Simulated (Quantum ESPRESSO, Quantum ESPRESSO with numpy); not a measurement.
## CO2 (invented, CdI2 type): Seebeck coefficient, 300 K against p-type doping, fitted and tested on a withheld row

System: CO2 (invented, CdI2 type), 1 C and 2 O in the cell, space group P-3m1. Cell as run: a = 2.348, b = 2.348, c = 5.104 Å, angles 90.0, 90.0, 120.0°, 3 atoms. From the study “Carriers in CO2 (invented, CdI2 type)”.

Method: DFT PBEsol, scalar-relativistic, plane waves, GBRV ultrasoft pseudopotentials (Quantum ESPRESSO 7.5). Settings shared by all rows: cutoff 45 Ry. Semilocal functionals usually give gaps that are too small, and light masses that are too light along with them. The structure was built on a prototype and is not known to exist; its stability against other structures was not tested.

Mean of the diagonal.

Computed values, one withheld:

```
p-type doping (cm⁻³)  Seebeck coefficient, 300 K (μV/K)
            1.000e17                             1025.9
            1.000e18                              827.5
            3.000e18                              732.8
            1.000e19                                  ?
            3.000e19                              534.4
            1.000e20                              430.8
            3.000e20                              336.4
            1.000e21                              234.0
```

Q: What Seebeck coefficient, 300 K should the row at p-type doping = 1.000e19 cm⁻³ hold? Fit a suitable law to the other rows.

**Law.** For a non-degenerate semiconductor the Seebeck coefficient moves by (k/e) ln 10 = 198 μV/K for each decade of carriers, a straight line in log10 n. Only rows with |S| over 200 μV/K (a picked bound, near the onset of degeneracy) and past any maximum of |S| are used. In symbols, S = c0 + c1 log10 n, with Seebeck coefficient, 300 K in μV/K.

**Fit.** Least squares on 7 rows: the means are 19.2044 for log10 n and 588.829 for the value; the sums about the means are Sxx = 12.39 and Sxy = -2454.6. So c1 = Sxy/Sxx = -198.11 and c0 = 588.829 − c1 × 19.2044 = 4393.42.

```
p-type doping (cm⁻³)  log10 n  computed      fit  computed − fit
            1.000e17       17    1025.9  1025.55            0.35
            1.000e18       18     827.5   827.44            0.06
            3.000e18   18.477     732.8   732.94           -0.14
            3.000e19   19.477     534.4   534.83           -0.43
            1.000e20       20     430.8   431.22           -0.42
            3.000e20   20.477     336.4   336.72           -0.32
            1.000e21       21     234.0   233.11            0.89
```

The slope is -198 μV/K a decade, 100 % of the non-degenerate 198.

**Prediction.** At p-type doping = 1.000e19 cm⁻³, log10 n = 19, so the law predicts 629.33 μV/K. The computed value is 629.1 μV/K, 0.23 below the prediction (under 0.1 % of it). The row lies between fitted rows, so this is an interpolation. The miss is smaller than the rms residual of the fit, 0.45.

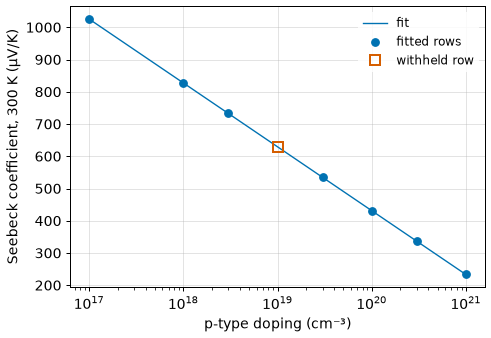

The rows, the fitted law and the withheld row.

Wall times in the study that this comes from, which may hold more runs than are used here (Quantum ESPRESSO's pw.x, PBEsol, CO2, 3 atoms, cutoff 45 Ry), all on 4 MPI ranks of Arm Neoverse V1, shared host:

| run | k-mesh | dense mesh | runs | wall time |
| --- | --- | --- | --- | --- |
| SCF | 9×9×4 | – | 1 | 1.8 s |
| cell relaxation | 12×12×4 | – | 1 | 28 s |
| SCF | 12×12×4 | – | 1 | 3.7 s |
| states at fixed density | 18×18×8 | 18×18×8 | 1 | 6 s |
| bands at fixed density | – | – | 4 | 1.6 to 4 s each |

Each time is that of one step. Some steps read the files of earlier runs, which need not all be listed here.

[Launcher and loader lines and one remark on files are left out of these logs.]

[Logs are printed without paths, hosts, clocks, repeated set-up lines and the standing remarks that a program may print on its own settings, such as how far it seeks lower states.]

[Hosts, paths, dates, database ids (printed as entryN), source tags and the programs' standing remarks are cut or masked in the printed files.]
